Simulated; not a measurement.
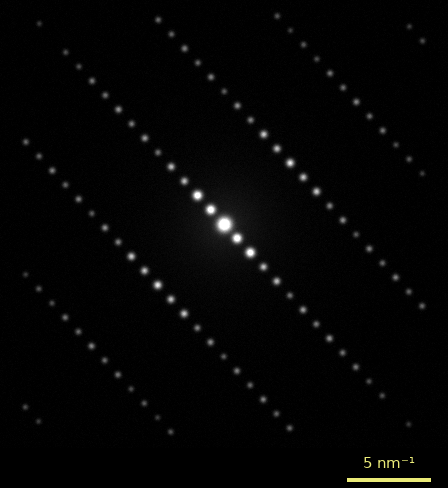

Computed electron diffraction pattern, 120 kV, single scattering only, B = 0.8 Å².

Phase: NaPaO2, space group R-3m (No. 166), a = 3.685 Å, c = 25.582 Å (hexagonal axes). Structure: the end point of a relaxation at fixed volume with the program, DFT PBE+U, scalar-relativistic, plane waves, PAW; the starting structure was generated, so it need not be a known form of this composition.

### Which low-index zone axis gives this pattern?

The spots form a rectangular net whose two shortest vectors correspond to d = 8.53 Å and 1.84 Å, 90.0° apart. They index as 0 0 3 and 1 -2 0, so the zone axis is [210] (or an equivalent direction of <210>).

### List the strongest reflections.

Strongest reflections with d > 0.80 Å, one of each family (|F|² from tabulated Gaussian fits of the electron scattering factors, times a small damping for the curvature of the Ewald sphere):

```csv
hkl,d (Å),I (strongest = 100)
0 0 3,8.527,100
0 0 6,4.264,100
1 -2 0,1.843,36
1 -2 6,1.691,20
1 -2 3,1.801,17
0 0 9,2.842,16
```

A run of the PBE+U fixed-volume relaxation behind this (4 atoms in its input) took 48 s of wall time on 2 threads of Intel Xeon Platinum 8259CL (Skylake/Cascade Lake), with a peak memory of 1 GiB. The host was shared, and the program was a development build.
